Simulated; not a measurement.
A series of calculations on Si$_{2}$H$_{7}$O$_{3}$F$_{3}$

Part 1: Relaxation

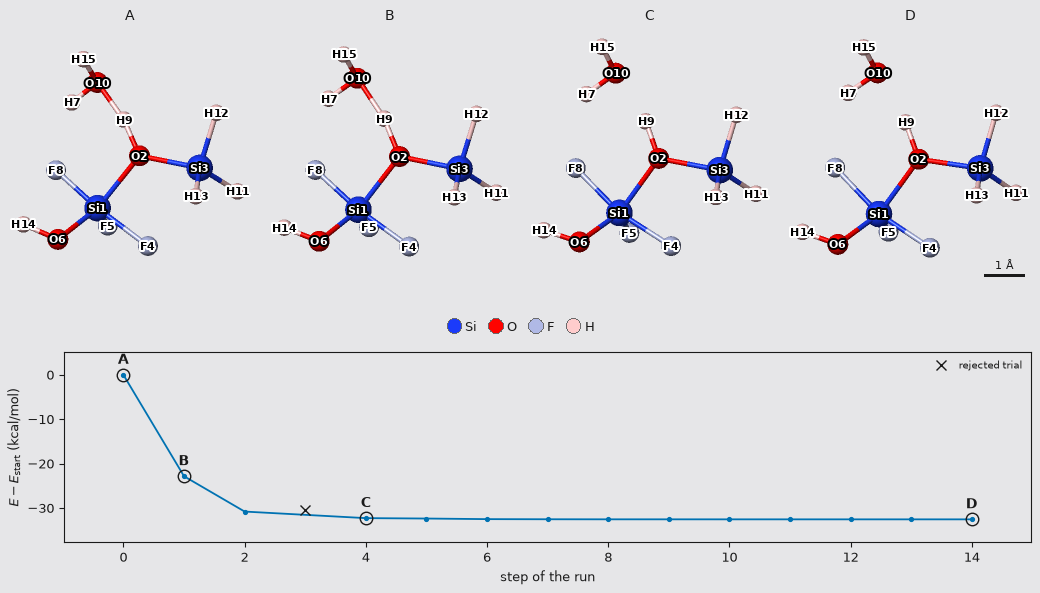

Frames of a relaxation of Si₂H₇O₃F₃ (started from a transition state, displaced along its imaginary mode), marked on the history of the run. A ball-and-stick model, seen at a tilt.

Level of theory: RKS PBE0-D4/def2-TZVP. Settings: force threshold 0.005 eV/Å; at most 200 steps.

What happens along the run?

Answer. The largest move after the best rigid fit is that of H15, 0.30 Å. By element the largest moves are H 0.30 Å, O 0.25 Å, F 0.16 Å, Si 0.16 Å. Some distances before and after: H9–O10 1.248 → 1.539 Å, Si1–F8 1.485 → 1.686 Å, H7–O10 0.863 → 0.970 Å, Si1–O6 1.664 → 1.634 Å. Among the angles between lasting bonds that change: F4–Si1–F8 174.1° → 166.5°, Si3–O2–H9 127.3° → 120.3°, Si1–O2–H9 111.3° → 118.0°. The energy falls by 32.5 kcal/mol in 13 accepted moves (14 points after the start). The largest force component goes from 6.6 to 0.0043 eV/Å. The line search rejected the trial step at point 3 of the run, counted from 0. From step 0 to 1: H7 moves most (0.15 Å), energy −22.8 kcal/mol. From step 1 to 4: H15 moves most (0.20 Å), energy −9.43 kcal/mol. From step 4 to 14: O6 moves most (0.08 Å), energy −0.28 kcal/mol.

```csv
step,"E − E(0), kcal/mol","largest force component, eV/Å",note
0,0.00,6.5928,
1,-22.83,3.4474,
2,-30.78,0.8172,
3,-30.54,0.5307,rejected
4,-32.26,0.2595,
5,-32.35,0.2131,
6,-32.49,0.0751,
7,-32.51,0.0687,
8,-32.53,0.0233,
9,-32.53,0.0411,
10,-32.53,0.0129,
11,-32.53,0.0173,
12,-32.53,0.0111,
13,-32.53,0.0055,
14,-32.53,0.0043,
```

Part 2: Relaxation

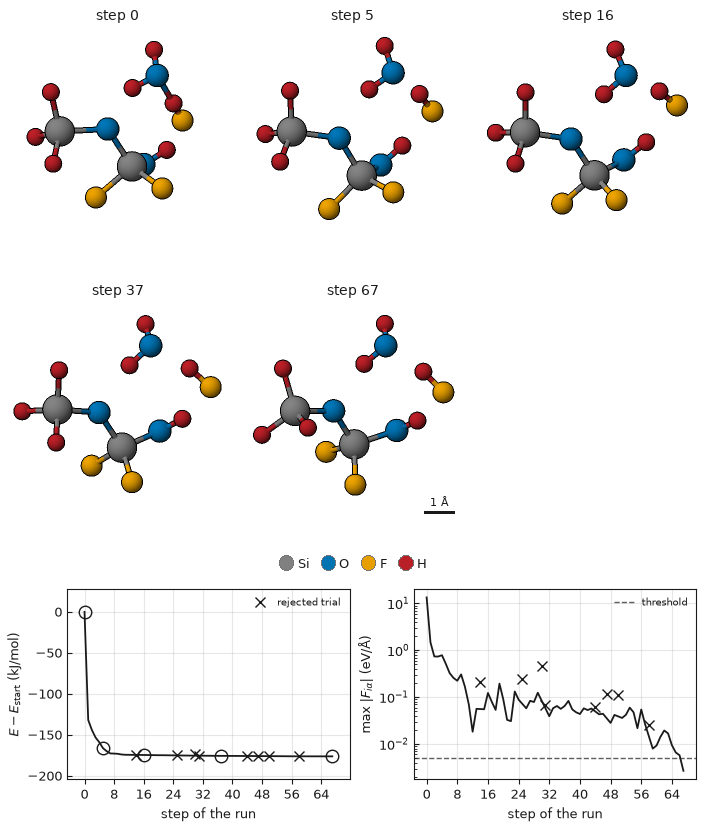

Frames of a relaxation of Si2H7O3F3 (started from a transition state, displaced along its imaginary mode), marked on the history of the run. A ball-and-stick model, seen at a tilt.

Theory: RKS PBE0-D4/def2-TZVP.

The input:
```yaml
crystal:
  periodic: [false, false, false]
  atoms:
    - {symbol: Si, position_ang: [-1.208969, 0.488177, 0.388583]}
    - {symbol: O, position_ang: [0.124345, 0.009075, -0.456367]}
    - {symbol: Si, position_ang: [0.180476, -0.031226, -2.116997]}
    - {symbol: F, position_ang: [-2.159113, 0.800702, -0.853349]}
    - {symbol: F, position_ang: [-1.059528, 1.923831, 1.056211]}
    - {symbol: O, position_ang: [-2.117047, -0.605971, 1.166655]}
    - {symbol: H, position_ang: [0.918487, -0.065839, 1.770298]}
    - {symbol: F, position_ang: [0.204114, 0.022310, 2.126346]}
    - {symbol: H, position_ang: [1.670583, -0.177041, 0.303484]}
    - {symbol: O, position_ang: [2.109410, -0.190662, 1.118225]}
    - {symbol: H, position_ang: [-0.047441, 1.321397, -2.668214]}
    - {symbol: H, position_ang: [1.556316, -0.484050, -2.441488]}
    - {symbol: H, position_ang: [-0.810382, -1.008794, -2.614447]}
    - {symbol: H, position_ang: [-1.857428, -0.938057, 2.024208]}
    - {symbol: H, position_ang: [2.496278, -1.063853, 1.196752]}
basis:
  gaussian: {orbitals: def2-TZVP}
hamiltonian: {xc: pbe0, dispersion: d4}
relax: {f_tol: 0.005, max_steps: 200}
```

Run as
```bash
dft run in.yaml --threads 5 --pin off --events-out ev --progress --plain --max-ram 66560MiB --backend cuda --devices 0, --max-vram 37GiB
```

Describe the path.

After 59 accepted moves (67 points after the start) the energy has fallen by 176.2 kJ/mol. Largest force component: 13 eV/Å at the start, 0.0027 eV/Å at the end. The line search rejected the trial steps at points 14, 25, 30, 31, 44, 47, 50, 58 of the run, counted from 0. The atom that moves furthest after the best rigid fit is F4 (1.80 Å). By element the largest moves are F 1.80 Å, H 1.54 Å, O 0.86 Å, Si 0.65 Å. Near-neighbour distances that change, for instance: Si1–F8 2.288 → 3.657 Å, H7–O10 1.363 → 1.532 Å, H7–F8 0.803 → 0.968 Å, H9–O10 0.926 → 0.973 Å. Among the angles between lasting bonds that change: Si1–O2–Si3 123.1° → 134.5°, O2–Si1–F4 98.0° → 108.7°, F4–Si1–O6 99.9° → 108.3°. Among other motions, groups turn about Si1–O2 by about 75°, O2–Si3 by about 20°. The run took about 160 s of wall time on a shared GPU. From step 0 to 5: F8 moves most (0.72 Å), energy −166.3 kJ/mol. From step 5 to 16: H14 moves most (0.54 Å), energy −8.28 kJ/mol. From step 16 to 37: H15 moves most (0.79 Å), energy −1.06 kJ/mol. From step 37 to 67: H atoms move most (0.92 Å), energy −0.60 kJ/mol.

```json
{"step": "0", "E − E(0), kJ/mol": "0.00", "largest force component, eV/Å": "13.4436", "note": ""}
{"step": "1", "E − E(0), kJ/mol": "-131.87", "largest force component, eV/Å": "1.4793", "note": ""}
{"step": "2", "E − E(0), kJ/mol": "-144.16", "largest force component, eV/Å": "0.7397", "note": ""}
{"step": "3", "E − E(0), kJ/mol": "-153.30", "largest force component, eV/Å": "0.7360", "note": ""}
{"step": "4", "E − E(0), kJ/mol": "-159.05", "largest force component, eV/Å": "0.7859", "note": ""}
{"step": "5", "E − E(0), kJ/mol": "-166.28", "largest force component, eV/Å": "0.5162", "note": ""}
{"step": "6", "E − E(0), kJ/mol": "-169.99", "largest force component, eV/Å": "0.3270", "note": ""}
{"step": "7", "E − E(0), kJ/mol": "-172.67", "largest force component, eV/Å": "0.2582", "note": ""}
{"step": "8", "E − E(0), kJ/mol": "-172.82", "largest force component, eV/Å": "0.2243", "note": ""}
{"step": "9", "E − E(0), kJ/mol": "-173.14", "largest force component, eV/Å": "0.3062", "note": ""}
{"step": "10", "E − E(0), kJ/mol": "-173.95", "largest force component, eV/Å": "0.1661", "note": ""}
{"step": "13", "E − E(0), kJ/mol": "-174.41", "largest force component, eV/Å": "0.0564", "note": ""}
{"step": "16", "E − E(0), kJ/mol": "-174.56", "largest force component, eV/Å": "0.1232", "note": ""}
{"step": "19", "E − E(0), kJ/mol": "-174.75", "largest force component, eV/Å": "0.1946", "note": ""}
{"step": "22", "E − E(0), kJ/mol": "-174.89", "largest force component, eV/Å": "0.0308", "note": ""}
{"step": "25", "E − E(0), kJ/mol": "-174.91", "largest force component, eV/Å": "0.2388", "note": "rejected"}
{"step": "28", "E − E(0), kJ/mol": "-175.25", "largest force component, eV/Å": "0.0789", "note": ""}
{"step": "31", "E − E(0), kJ/mol": "-175.31", "largest force component, eV/Å": "0.0689", "note": "rejected"}
{"step": "34", "E − E(0), kJ/mol": "-175.53", "largest force component, eV/Å": "0.0649", "note": ""}
{"step": "37", "E − E(0), kJ/mol": "-175.62", "largest force component, eV/Å": "0.0833", "note": ""}
{"step": "40", "E − E(0), kJ/mol": "-175.68", "largest force component, eV/Å": "0.0437", "note": ""}
{"step": "43", "E − E(0), kJ/mol": "-175.76", "largest force component, eV/Å": "0.0573", "note": ""}
{"step": "46", "E − E(0), kJ/mol": "-175.85", "largest force component, eV/Å": "0.0444", "note": ""}
{"step": "49", "E − E(0), kJ/mol": "-175.95", "largest force component, eV/Å": "0.0419", "note": ""}
{"step": "52", "E − E(0), kJ/mol": "-176.01", "largest force component, eV/Å": "0.0421", "note": ""}
{"step": "55", "E − E(0), kJ/mol": "-176.12", "largest force component, eV/Å": "0.0218", "note": ""}
{"step": "58", "E − E(0), kJ/mol": "-176.17", "largest force component, eV/Å": "0.0257", "note": "rejected"}
{"step": "61", "E − E(0), kJ/mol": "-176.20", "largest force component, eV/Å": "0.0142", "note": ""}
{"step": "64", "E − E(0), kJ/mol": "-176.22", "largest force component, eV/Å": "0.0094", "note": ""}
{"step": "67", "E − E(0), kJ/mol": "-176.22", "largest force component, eV/Å": "0.0027", "note": ""}
```

Part 3: Reaction

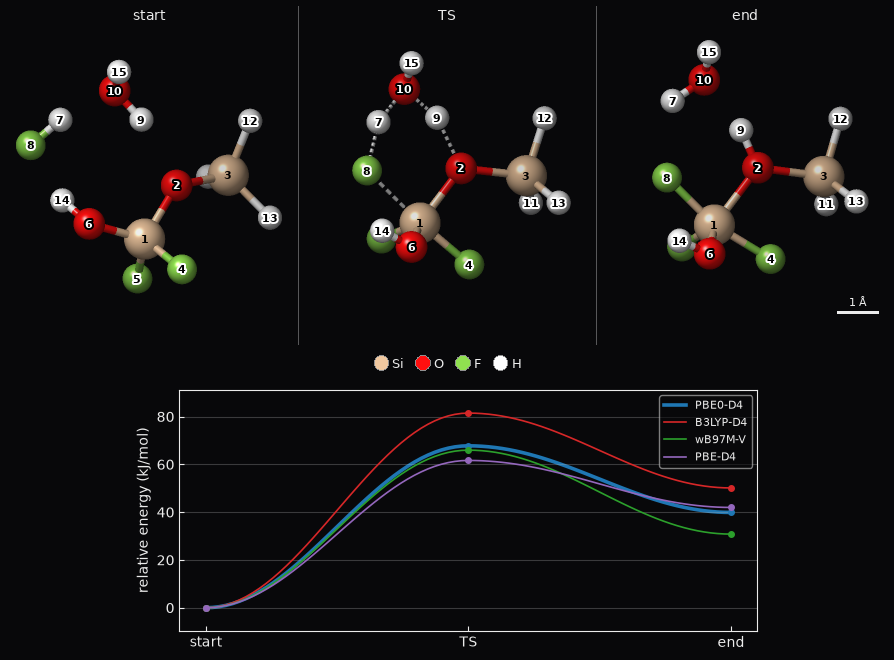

A reaction step of Si2H7O3F3, with its energy diagram. Style: ball-and-stick. Shown from a free direction. Dashed sticks mark bonds that form or break.

Stationary points at PBE0-D4/def2-TZVP, single-point energies with PBE0-D4, B3LYP-D4, wB97M-V, PBE-D4 (def2-TZVPP where no basis is named). The energies are electronic, without zero-point or thermal terms, and both ends are the relaxed geometries reached downhill from the saddle, with any fragments still in contact.

### Describe the step and its energetics.

Counted by bonded pieces, the start holds HF + H₂O + Si₂H₄O₂F₂ and the end holds H₂O + Si₂H₅O₂F₃. From the start over the saddle to the end, bonds form: Si1–F8 (3.66 → 1.88 → 1.69 Å), O2–H9 (1.89 → 1.38 → 1.01 Å), H7–O10 (1.53 → 1.10 → 0.97 Å). Bonds break: H7–F8 (0.97 → 1.27 → 1.93 Å), H9–O10 (0.97 → 1.08 → 1.54 Å). The saddle has one imaginary mode, 404i cm⁻¹. With PBE0-D4 the barrier is 67.8 kJ/mol from the start and 27.9 kJ/mol from the end, and the end lies 39.9 kJ/mol above the start.

```tsv
level	barrier from the start (kJ/mol)	barrier from the end (kJ/mol)	the end less the start (kJ/mol)
PBE0-D4	67.8	27.9	39.9
B3LYP-D4	81.5	31.3	50.1
wB97M-V	65.9	35.1	30.8
PBE-D4	61.6	19.7	42.0
```

Hardware used for the timed run behind this: one NVIDIA H100 GPU, with 5 threads of AMD EPYC 7R13. The host and GPU were shared with other jobs. The program was a development build.
